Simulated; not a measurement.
# MoPd: a trial structure relaxed

Where does this trial cell of MoPd go when cell and atoms are let free?

Method: DFT PBE, scalar-relativistic, plane waves, PAW.

## 1. The structure to begin with

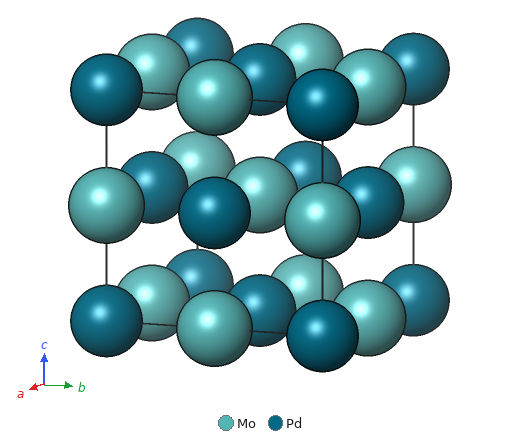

Start, viewed slightly off an axis; molybdenum teal, palladium blue. Atoms on the faces are drawn again on the opposite ones. The cell drawn here is the conventional one.

As a file:

```
Mo Pd
1.0
     0.00000    2.47081    2.47081
     2.47081    0.00000    2.47081
     2.47081    2.47081    0.00000
Mo Pd
1 1
Cartesian
  2.4708 2.4708 2.4708
  0.0000 0.0000 0.0000
```

Recipe of the guess: species swapped into a database cell of LaS (Fm-3m, No. 225), with Pd on the La sites and Mo on the S sites. The dimensions are guesses.

## 2. A first look at the guess

Contents of input.yaml:

```yaml
crystal:
  lattice:
    - [0.0, 2.47080907, 2.47080907]
    - [2.47080907, 0.0, 2.47080907]
    - [2.47080907, 2.47080907, 0.0]
  atoms:
    - { symbol: Mo, position: [0.5, 0.5, 0.5] }
    - { symbol: Pd, position: [0.0, 0.0, 0.0] }
basis:
  ecutwfc: 420
kpoints:
  mp_grid: { grid: [6, 6, 6] }
hamiltonian:
  xc: pbe
scf:
  occupations: { method: gaussian, width: 0.1 }
  lower_state_search: "off"
output:
  forces: true
  stress: true
  eigenvalues: true
```

Command:

```
> dft run input.yaml --threads 1 --pin off --max-ram 2560MiB --backend cpu --events-out ev --progress --plain --runs-dir out
```

Standard output (excerpt; [...] marks lines left out):

```text
Warning: RAYON_NUM_THREADS=1 ignored (pool sized by the plan → 1); use --threads N
[...]
Pseudopotentials: kind: paw
Pseudopotential: Mo, paw, valence charge 14, recommended cutoff 420 eV (normal), Mo.paw
Pseudopotential: Pd, paw, valence charge 18, recommended cutoff 420 eV (normal), Pd.paw
Functional definition: PBE
[...]
Crystal: 2 atoms, lattice volume = 30.168 Å³
Basis set: ecut = 420 eV, 609 PW (Γ), exchange–correlation on 48×48×48 points (8 copies of the dense FFT grid, shifted against one another)
Bands: 20, of which v1, the nominal top of the filled ones, is band 16 counted from 1 (15 counted from 0)
Symmetry: 48 space group operations
Space group: Fm-3m (ITA 225), of the structure as read, at distance tolerance 3.1e-5 Å
k-points: 16 of 216
[...]
SCF iter   1: F=—  HF=-11926.136411 eV  |F-HF|=—  |Δ(HF+E_count)|=         —  Δρ=1.94e-2  dr2=1.30e-1  ethr=1.77e-3  ⟨swp⟩=4.9  Hψ=1443  notcnv=0
[...]
SCF iter   6: F=-11926.114102 eV  HF=-11926.114102 eV  |F-HF|=6.89e-10  |Δ(HF+E_count)|=   7.87e-8  Δρ=4.84e-6  dr2=3.95e-9  ethr=3.13e-10  ⟨swp⟩=5.6  Hψ=1263  notcnv=0
[...]
SCF converged after 6 iterations
Free energy (F): -11926.114102 eV
[...]
E sigma→0 (E₀):  -11926.108011 eV
Entropy (-TS):   -0.012181 eV (-6.091 meV/atom)
Fermi energy:    21.428032 eV
[...]
--- Forces (eV/Å), atoms counted from 1 ---
  atom   1  Mo     0.00000000     0.00000000    -0.00000000
  atom   2  Pd    -0.00000000     0.00000000     0.00000000
[...]
--- Stress (GPa, compression-positive) ---
       39.566950      -0.000000       0.000000
       -0.000000      39.566950       0.000000
       -0.000000       0.000000      39.566950
  P = ⅓ Tr σ = 39.5670 GPa (395.670 kbar)
--- Band table (eV; the first three rows and the last of 16) ---
  k-point 0: bands = ["-64.4565", "-39.9835", "-30.2129", "-30.2129", "-30.2129", "-14.0261", "-14.0261", "-14.0261", "13.5909", "14.8464", "14.8464", "15.4527", "15.4527", "15.4527", "22.8647", "22.8647", "22.8647", "25.1385", "25.1385", "29.7636"]
[...]
```

Run time: 0.51 s. Hardware: 1 thread of Intel Xeon 6975P-C (Granite Rapids), shared host; peak memory 0.34 GiB.

Read-out: pressure 39.6 GPa, largest force 0.00 eV/Å, gap on this mesh none (metal). A guess like this is first relaxed loosely on the coarse mesh.

## 3. A loose first relaxation

Edit input.yaml of step 2 so:

```diff
@@ -21 +21,6 @@
   eigenvalues: true
+relax:
+  adjacent_minimum: "off"
+  f_tol: 0.04
+  max_steps: 70
+  cell: { stress_tol: 0.4 }
```

Command:

```
> dft run input.yaml --threads 1 --pin off --max-ram 2560MiB --backend cpu --events-out ev --progress --plain --runs-dir out
```

Standard output:

```text
Warning: RAYON_NUM_THREADS=1 ignored (pool sized by the plan → 1); use --threads N
Engine: dft, x86_64-unknown-linux-gnu
Pseudopotentials: kind: paw
Pseudopotential: Mo, paw, valence charge 14, recommended cutoff 420 eV (normal), Mo.paw
Pseudopotential: Pd, paw, valence charge 18, recommended cutoff 420 eV (normal), Pd.paw
Functional definition: PBE
  parameter kappa = 0.804
  parameter beta = 0.06672455060314922
  exchange = pbe_x(kappa = kappa, mu = beta*pi^2/3)
  correlation = pbe_c(beta = beta)
Crystal: 2 atoms, lattice volume = 30.168 Å³
Basis set: ecut = 420 eV, 609 PW (Γ), exchange–correlation on 48×48×48 points (8 copies of the dense FFT grid, shifted against one another)
Bands: 20, of which v1, the nominal top of the filled ones, is band 16 counted from 1 (15 counted from 0)
Symmetry: 48 space group operations
Space group: Fm-3m (ITA 225), of the structure as read, at distance tolerance 3.1e-5 Å
k-points: 16 of 216
Non-local potential: Mo, projectors of the file, l = 0: 3, l = 1: 2, l = 2: 2, l = 3: 1
Non-local potential: Pd, projectors of the file, l = 0: 2, l = 1: 2, l = 2: 2, l = 3: 1
PAW form: soft (Blöchl's): semilocal exchange-correlation on the pseudo side does not see the compensation charge
PAW one-centre angular grid: Mo, 590 points (default); XC on 64 Gauss nodes
PAW one-centre angular grid: Pd, 590 points (default); XC on 64 Gauss nodes
Initial density: superposition of atomic densities (neutral atoms: chi_scale 0, normalization atom), corrected by the library's trained network
Initial wavefunctions: pseudopotential atomic-orbital guess
Functional: x = pbe(κ = 0.804, μ = 0.2195149727645171), c = pbe(β = 0.06672455060314922)
SCF iter   1: F=—  HF=-11926.136411 eV  |F-HF|=—  |Δ(HF+E_count)|=         —  Δρ=1.94e-2  dr2=1.30e-1  ethr=1.77e-3  ⟨swp⟩=4.9  Hψ=1443  notcnv=0
preconditioner: auto → none  [insulator: Δε(μ)=0.176 eV  Ē_g=6.347 eV  σ=0.100 eV  W_gap=0.66  n_scr=14 (ndim 8)  ℏωp=27.0 eV  f_vac=0.000  D(μ)=1.91/eV (n_scr^D=14)  ε∞_Penn≈19.2]
SCF iter   2: F=—  HF=-11926.116276 eV  |F-HF|=—  |Δ(HF+E_count)|=   2.01e-2  Δρ=7.56e-3  dr2=1.32e-2  ethr=4.05e-4  ⟨swp⟩=1.9  Hψ=481  notcnv=0
SCF iter   3: F=—  HF=-11926.114116 eV  |F-HF|=—  |Δ(HF+E_count)|=   2.16e-3  Δρ=1.30e-3  dr2=1.86e-4  ethr=4.14e-5  ⟨swp⟩=1.8  Hψ=344  notcnv=0
SCF iter   4: F=—  HF=-11926.114108 eV  |F-HF|=—  |Δ(HF+E_count)|=   8.11e-6  Δρ=2.60e-4  dr2=1.57e-5  ethr=5.81e-7  ⟨swp⟩=2.1  Hψ=441  notcnv=0
SCF iter   5: F=—  HF=-11926.114102 eV  |F-HF|=—  |Δ(HF+E_count)|=   5.95e-6  Δρ=4.58e-5  dr2=2.07e-7  ethr=4.90e-8  ⟨swp⟩=2.7  Hψ=567  notcnv=0
SCF iter   6: F=-11926.114102 eV  HF=-11926.114102 eV  |F-HF|=6.89e-10  |Δ(HF+E_count)|=   7.87e-8  Δρ=4.84e-6  dr2=3.95e-9  ethr=3.13e-10  ⟨swp⟩=5.6  Hψ=1263  notcnv=0
SCF 1 converged in 6 iterations: F = -11926.114102 eV  dr2 = 3.95e-9
relax step   1: F+E_penalty+E_count = -11926.11410204 eV  Δ(F+E_penalty+E_count) = +0.000e0 eV  max|allowed force component| = 3.326e-29 eV/Å  Δτ_max = 0.0000 Å  P = +39.567 GPa  Ω = 30.168 Å³  (6 SCF iters, dr2 threshold 1.00e-7 eV, accepted)
Crystal: 2 atoms, lattice volume = 34.799 Å³
Basis set: ecut = 420 eV, 645 PW (Γ), exchange–correlation on 48×48×48 points (8 copies of the dense FFT grid, shifted against one another)
Initial density: handed on by an earlier stage of this run
Initial wavefunctions: those handed on with the density
iter 1 solved again at ethr=1.29e-3 eV; its pass at ethr=3.10e-3 eV (dr2=4.14e-1 eV) is discarded
SCF iter   1: F=—  HF=-11926.726176 eV  |F-HF|=—  |Δ(HF+E_count)|=         —  Δρ=2.60e-2  dr2=4.16e-1  ethr=1.29e-3  ⟨swp⟩=1.0  Hψ=1725  notcnv=0
preconditioner: auto → Kerker (q_TF=auto, 2.690 Å⁻¹)  [metal: Δε(μ)=0.110 eV  Ē_g=5.466 eV  σ=0.100 eV  W_gap=0.46  n_scr=14 (ndim 8)  ℏωp=25.2 eV  f_vac=0.000  D(μ)=2.78/eV (n_scr^D=26)]
SCF iter   2: F=—  HF=-11926.677458 eV  |F-HF|=—  |Δ(HF+E_count)|=   4.87e-2  Δρ=1.26e-2  dr2=9.49e-2  ethr=1.29e-3  ⟨swp⟩=1.7  Hψ=350  notcnv=0
SCF iter   3: F=—  HF=-11926.662784 eV  |F-HF|=—  |Δ(HF+E_count)|=   1.47e-2  Δρ=2.25e-3  dr2=1.61e-3  ethr=2.97e-4  ⟨swp⟩=1.4  Hψ=358  notcnv=0
SCF iter   4: F=—  HF=-11926.662712 eV  |F-HF|=—  |Δ(HF+E_count)|=   7.23e-5  Δρ=6.80e-4  dr2=1.57e-4  ethr=5.03e-6  ⟨swp⟩=2.1  Hψ=590  notcnv=0
SCF iter   5: F=—  HF=-11926.662693 eV  |F-HF|=—  |Δ(HF+E_count)|=   1.85e-5  Δρ=1.70e-4  dr2=1.09e-5  ethr=4.91e-7  ⟨swp⟩=2.4  Hψ=454  notcnv=0
SCF iter   6: F=—  HF=-11926.662694 eV  |F-HF|=—  |Δ(HF+E_count)|=   7.06e-7  Δρ=5.39e-5  dr2=1.55e-6  ethr=3.40e-8  ⟨swp⟩=2.1  Hψ=398  notcnv=0
SCF iter   7: F=-11926.662694 eV  HF=-11926.662694 eV  |F-HF|=1.15e-8  |Δ(HF+E_count)|=   3.43e-8  Δρ=8.28e-6  dr2=2.25e-8  ethr=6.25e-10  ⟨swp⟩=3.4  Hψ=1145  notcnv=0
SCF 2 converged in 7 iterations: F = -11926.662694 eV  dr2 = 2.25e-8
relax step   2: F+E_penalty+E_count = -11926.66269401 eV  Δ(F+E_penalty+E_count) = -5.486e-1 eV  max|allowed force component| = 1.146e-28 eV/Å  Δτ_max = 0.0000 Å  P = +3.018 GPa  Ω = 34.799 Å³  energy of the carried Pulay correction = -2.250e-3 eV  (7 SCF iters, dr2 threshold 2.00e-7 eV, accepted)
Crystal: 2 atoms, lattice volume = 35.245 Å³
Basis set: ecut = 420 eV, 701 PW (Γ), exchange–correlation on 48×48×48 points (8 copies of the dense FFT grid, shifted against one another)
iter 1 solved again at ethr=7.94e-6 eV; its pass at ethr=3.10e-3 eV (dr2=2.54e-3 eV) is discarded
SCF iter   1: F=—  HF=-11926.668090 eV  |F-HF|=—  |Δ(HF+E_count)|=         —  Δρ=2.26e-3  dr2=3.09e-3  ethr=7.94e-6  ⟨swp⟩=2.6  Hψ=1617  notcnv=0
preconditioner: auto → Kerker (q_TF=auto, 2.685 Å⁻¹)  [metal: Δε(μ)=0.080 eV  Ē_g=5.210 eV  σ=0.100 eV  W_gap=0.41  n_scr=14 (ndim 8)  ℏωp=25.0 eV  f_vac=0.000  D(μ)=3.40/eV (n_scr^D=50)]
SCF iter   2: F=—  HF=-11926.667753 eV  |F-HF|=—  |Δ(HF+E_count)|=   3.37e-4  Δρ=1.07e-3  dr2=6.82e-4  ethr=7.94e-6  ⟨swp⟩=1.0  Hψ=320  notcnv=0
SCF iter   3: F=—  HF=-11926.667647 eV  |F-HF|=—  |Δ(HF+E_count)|=   1.06e-4  Δρ=2.07e-4  dr2=1.86e-5  ethr=2.13e-6  ⟨swp⟩=1.2  Hψ=325  notcnv=0
SCF iter   4: F=—  HF=-11926.667647 eV  |F-HF|=—  |Δ(HF+E_count)|=   3.18e-7  Δρ=6.27e-5  dr2=1.44e-6  ethr=5.81e-8  ⟨swp⟩=1.9  Hψ=402  notcnv=0
iter 5 did not close the SCF: its close was put off for the readings that it lacked (scf_convergence_deferred on its scf_iter line)
SCF iter   5: F=-11926.667647 eV  HF=-11926.667647 eV  |F-HF|=4.89e-9  |Δ(HF+E_count)|=   4.00e-8  Δρ=1.31e-5  dr2=6.50e-8  ethr=4.51e-9  ⟨swp⟩=1.9  Hψ=375  notcnv=0
SCF iter   6: F=-11926.667647 eV  HF=-11926.667647 eV  |F-HF|=1.15e-9  |Δ(HF+E_count)|=   7.03e-9  Δρ=3.06e-6  dr2=3.87e-9  ethr=2.03e-10  ⟨swp⟩=2.2  Hψ=1042  notcnv=0
SCF 3 converged in 6 iterations: F = -11926.667647 eV  dr2 = 3.87e-9
relax step   3: F+E_penalty+E_count = -11926.66764688 eV  Δ(F+E_penalty+E_count) = -4.953e-3 eV  max|allowed force component| = 2.353e-29 eV/Å  Δτ_max = 0.0000 Å  P = +0.709 GPa  Ω = 35.245 Å³  energy of the carried Pulay correction = -2.450e-3 eV  (6 SCF iters, dr2 threshold 2.00e-7 eV, accepted)
Crystal: 2 atoms, lattice volume = 35.384 Å³
iter 1 solved again at ethr=7.60e-7 eV; its pass at ethr=3.10e-3 eV (dr2=2.43e-4 eV) is discarded
SCF iter   1: F=—  HF=-11926.667946 eV  |F-HF|=—  |Δ(HF+E_count)|=         —  Δρ=6.96e-4  dr2=2.92e-4  ethr=7.60e-7  ⟨swp⟩=2.8  Hψ=1594  notcnv=0
preconditioner: auto → Kerker (q_TF=auto, 2.683 Å⁻¹)  [metal: Δε(μ)=0.080 eV  Ē_g=5.176 eV  σ=0.100 eV  W_gap=0.41  n_scr=14 (ndim 8)  ℏωp=25.0 eV  f_vac=0.000  D(μ)=3.49/eV (n_scr^D=58)]
SCF iter   2: F=—  HF=-11926.667915 eV  |F-HF|=—  |Δ(HF+E_count)|=   3.09e-5  Δρ=3.28e-4  dr2=6.41e-5  ethr=7.60e-7  ⟨swp⟩=1.0  Hψ=320  notcnv=0
SCF iter   3: F=—  HF=-11926.667901 eV  |F-HF|=—  |Δ(HF+E_count)|=   1.41e-5  Δρ=6.44e-5  dr2=1.86e-6  ethr=2.00e-7  ⟨swp⟩=1.2  Hψ=325  notcnv=0
iter 4 did not close the SCF: its close was put off for the readings that it lacked (scf_convergence_deferred on its scf_iter line)
SCF iter   4: F=-11926.667901 eV  HF=-11926.667901 eV  |F-HF|=4.91e-8  |Δ(HF+E_count)|=   2.03e-7  Δρ=1.95e-5  dr2=1.39e-7  ethr=5.81e-9  ⟨swp⟩=2.0  Hψ=390  notcnv=0
iter 5 did not close the SCF: its close was put off for the readings that it lacked (scf_convergence_deferred on its scf_iter line)
SCF iter   5: F=-11926.667901 eV  HF=-11926.667901 eV  |F-HF|=1.31e-10  |Δ(HF+E_count)|=   3.03e-9  Δρ=3.98e-6  dr2=5.95e-9  ethr=4.35e-10  ⟨swp⟩=1.9  Hψ=387  notcnv=0
SCF iter   6: F=-11926.667901 eV  HF=-11926.667901 eV  |F-HF|=3.46e-11  |Δ(HF+E_count)|=  6.57e-10  Δρ=8.70e-7  dr2=2.79e-10  ethr=1.86e-11  ⟨swp⟩=1.6  Hψ=849  notcnv=0
SCF 4 converged in 6 iterations: F = -11926.667901 eV  dr2 = 2.79e-10
relax step   4: F+E_penalty+E_count = -11926.66790080 eV  Δ(F+E_penalty+E_count) = -2.539e-4 eV  max|allowed force component| = 1.906e-29 eV/Å  Δτ_max = 0.0000 Å  P = +0.020 GPa  Ω = 35.384 Å³  energy of the carried Pulay correction = -2.512e-3 eV  (6 SCF iters, dr2 threshold 2.00e-7 eV, accepted)
Basis set: ecut = 420 eV, 701 PW (Γ), exchange–correlation on 50×50×50 points (8 copies of the dense FFT grid, shifted against one another)
Initial wavefunctions: pseudopotential atomic-orbital guess (no wavefunctions were taken with the density)
iter 1 solved again at ethr=2.99e-8 eV; its pass at ethr=3.10e-3 eV (dr2=9.56e-6 eV) is discarded
SCF iter   1: F=—  HF=-11926.670026 eV  |F-HF|=—  |Δ(HF+E_count)|=         —  Δρ=5.12e-4  dr2=4.76e-6  ethr=2.99e-8  ⟨swp⟩=3.3  Hψ=2274  notcnv=0
preconditioner: auto → Kerker (q_TF=auto, 2.683 Å⁻¹)  [metal: Δε(μ)=0.081 eV  Ē_g=5.171 eV  σ=0.100 eV  W_gap=0.41  n_scr=14 (ndim 8)  ℏωp=25.0 eV  f_vac=0.000  D(μ)=3.52/eV (n_scr^D=58)]
SCF iter   2: F=—  HF=-11926.670178 eV  |F-HF|=—  |Δ(HF+E_count)|=   1.52e-4  Δρ=2.63e-4  dr2=1.18e-6  ethr=1.49e-8  ⟨swp⟩=1.0  Hψ=320  notcnv=0
SCF iter   3: F=—  HF=-11926.670237 eV  |F-HF|=—  |Δ(HF+E_count)|=   5.91e-5  Δρ=1.66e-5  dr2=1.19e-8  ethr=3.67e-9  ⟨swp⟩=3.0  Hψ=507  notcnv=0
SCF iter   4: F=—  HF=-11926.670237 eV  |F-HF|=—  |Δ(HF+E_count)|=   1.15e-7  Δρ=2.92e-6  dr2=1.32e-9  ethr=3.71e-11  ⟨swp⟩=2.6  Hψ=568  notcnv=0
iter 5 did not close the SCF: its close was put off for the readings that it lacked (scf_convergence_deferred on its scf_iter line)
SCF iter   5: F=-11926.670237 eV  HF=-11926.670237 eV  |F-HF|=5.82e-11  |Δ(HF+E_count)|=   1.91e-9  Δρ=4.60e-7  dr2=9.22e-11  ethr=4.12e-12  ⟨swp⟩=2.5  Hψ=440  notcnv=0
SCF iter   6: F=-11926.670237 eV  HF=-11926.670237 eV  |F-HF|=7.28e-12  |Δ(HF+E_count)|=  3.64e-12  Δρ=5.96e-8  dr2=7.38e-13  ethr=1.00e-12  ⟨swp⟩=2.0  Hψ=946  notcnv=0
SCF 5 converged in 6 iterations: F = -11926.670237 eV  dr2 = 7.38e-13
relax step   5: F+E_penalty+E_count = -11926.67023690 eV  Δ(F+E_penalty+E_count) = -2.336e-3 eV  max|allowed force component| = 2.025e-29 eV/Å  Δτ_max = 0.0000 Å  P = +0.090 GPa  Ω = 35.384 Å³  stress off target by 9.01e-2 GPa  SCF on the basis re-selected at this cell (its energy is not comparable with the rows above)  (6 SCF iters)
basis re-selected at this cell: Δ(F+E_penalty+E_count) = -2.336e-3 eV, ΔP = +0.070 GPa vs the last step (what re-selecting the basis moved, of the pressure what is left beyond the Pulay correction that the steps carried, after the strain that the cell walked since its last selection, with what the two solves' SCF thresholds leave and, on support functions, any second-order correction that the steps lacked; it is no measure of the basis error at this ecutwfc). The dense FFT grid was sized anew with the basis: this SCF ran on 25×25×25 points, the steps before it on 24×24×24, so part of this shift can come from that change (see relax.cell in the input reference). This SCF's stress stands 9.01e-2 GPa from its target on what of the cell is left free (relax.cell.stress_tol is 4.00e-1 GPa) and its largest allowed force component is 2.02e-29 eV/Å (relax.f_tol is 4.00e-2 eV/Å): within both
SCF converged after 6 iterations
Free energy (F): -11926.670237 eV
Harris-Foulkes:  -11926.670237 eV  (|F-HF|=7.28e-12)
Internal energy: -11926.652642 eV  (E = F + TS)
E sigma→0 (E₀):  -11926.661440 eV
Entropy (-TS):   -0.017594 eV (-8.797 meV/atom)
Fermi energy:    17.523998 eV
--- Per-component energies (eV) ---
  E_band       = -304.540472
  E_kinetic    = 952.556609
  E_local      = -3063.508093  (includes V_loc(G=0)·N_el)
  E_nonlocal   = 358.984051
  E_hartree    = 1179.685122
  E_xc         = -350.730655
  E_vxc        = -438.676530  (∫ρ·V_xc dr)
  E_paw        = -6951.080620  (= ΣΔE_a)
  E_vpaw       = -473.266999  (= ΣTr[D̂ρ^β])
  E_aug_tail   = 0.000240  (compensation charges beyond the density's cutoff)
  E_ewald      = -4052.559297
  E_smearing   = -0.017594  (= −TS)
  E_closure    = 0.000000  (closes the sum)
  Σ components = -11926.670237   (vs F -11926.670237, Δ=0.00e0)
--- Forces (eV/Å), atoms counted from 1 ---
  atom   1  Mo     0.00000000     0.00000000     0.00000000
  atom   2  Pd    -0.00000000     0.00000000    -0.00000000
  max |Σ_I F_I| component: 3.52e-29 eV/Å
--- Stress (GPa, compression-positive) ---
        0.090113      -0.000000      -0.000000
       -0.000000       0.090113      -0.000000
       -0.000000      -0.000000       0.090113
  P = ⅓ Tr σ = 0.0901 GPa (0.901 kbar)
--- Band table (eV; the first three rows and the last of 16) ---
  k-point 0: bands = ["-67.7668", "-43.9559", "-33.4901", "-33.4901", "-33.4901", "-17.9663", "-17.9663", "-17.9663", "10.6017", "12.1355", "12.1355", "12.7076", "12.7076", "12.7076", "18.5940", "18.5940", "18.5940", "20.3540", "20.3540", "26.2745"]
  k-point 1: bands = ["-67.7666", "-43.9554", "-33.4908", "-33.4902", "-33.4902", "-17.9906", "-17.9739", "-17.9739", "11.1820", "12.4329", "12.4329", "12.7555", "12.9882", "12.9882", "18.1325", "18.3127", "18.3127", "19.4482", "19.4482", "25.8130"]
  k-point 2: bands = ["-67.7662", "-43.9543", "-33.4924", "-33.4906", "-33.4906", "-18.0389", "-17.9892", "-17.9892", "12.5748", "13.0545", "13.2141", "13.2141", "13.7167", "13.7167", "17.1401", "17.1401", "17.2528", "18.2195", "18.2195", "22.0219"]
  k-point 15: bands = ["-67.7658", "-43.9495", "-33.5034", "-33.4990", "-33.4925", "-18.0251", "-18.0095", "-18.0046", "12.2638", "12.8294", "13.2357", "13.7152", "14.2908", "14.6835", "17.0436", "17.7170", "17.9185", "18.2012", "19.7217", "21.5717"]
--- Relaxed structure (4 steps of the walk, 4 accepted, 1 SCFs on fresh bases) ---
  F+E_penalty+E_count = -11926.67023690 eV   max|allowed force component| = 2.025e-29 eV/Å   (the final SCF, on the basis selected at the relaxed cell)
  cell:  # Å, volume = 35.3843 Å³
    - [2.3247634900086137e-34, 2.605714658405572, 2.605714658405572]
    - [2.605714658405572, 7.499750710918195e-34, 2.605714658405572]
    - [2.605714658405572, 2.605714658405572, 1.8454800581643712e-33]
  atoms:
    - { symbol: Mo, position: [0.5, 0.5, 0.5] }
    - { symbol: Pd, position: [-2.4358543722666174e-35, 2.5982446637508617e-35, 2.2734640807817083e-35] }
```

It took 2.5 s on 1 thread of Intel Xeon 6975P-C (Granite Rapids), shared host; peak memory 0.35 GiB.

The steps of the relaxation:

| step | E - E(step 1) (eV/cell) | largest force component (eV/Å) | pressure (GPa) | volume (Å³) |
| --- | --- | --- | --- | --- |
| 1 | 0.0000 | 0.0000 | 39.57 | 30.17 |
| 2 | -0.5486 | 0.0000 | 3.02 | 34.80 |
| 3 | -0.5535 | 0.0000 | 0.71 | 35.25 |
| 4 | -0.5538 | 0.0000 | 0.02 | 35.38 |
| 5 | -0.5561 | 0.0000 | 0.09 | 35.38 |

Step 1 is the start. Step 5 repeats the geometry before it on a plane-wave basis chosen anew for that cell, so its energy need not be comparable with the rows above.

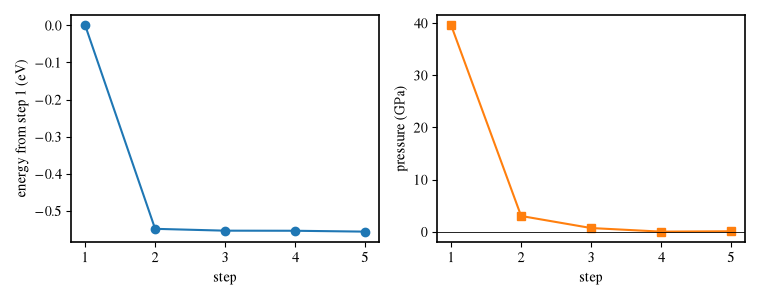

Energy and pressure along the relaxation.

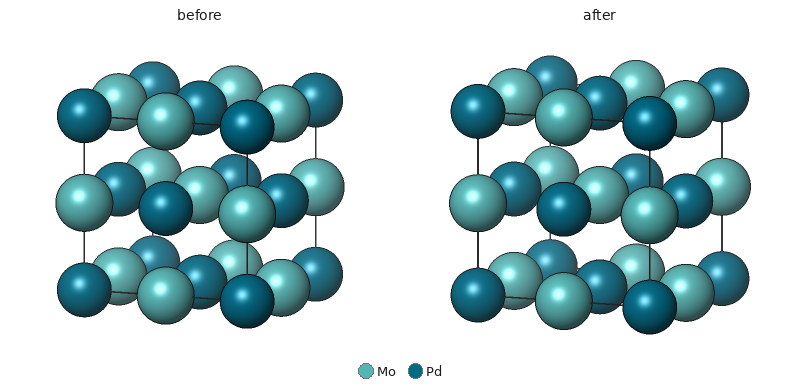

The structure before (left) and after (right) the relaxation, drawn at the same scale.

Lengths and angles in the start's conventional setting:

|  | before | after | change |
| --- | --- | --- | --- |
| a (Å) | 4.942 | 5.211 | +5.5 % |
| b (Å) | 4.942 | 5.211 | +5.5 % |
| c (Å) | 4.942 | 5.211 | +5.5 % |
| volume (Å³/atom) | 15.08 | 17.69 | +17.3 % |
| shortest distance (Å) | 2.471 | 2.606 | +5.5 % |
| space group (0.01 Å) | Fm-3m | Fm-3m | same |

Forces and stress were held to the start's 48 operations: a distortion of lower symmetry was not tested.

[end of part 1 of 2]
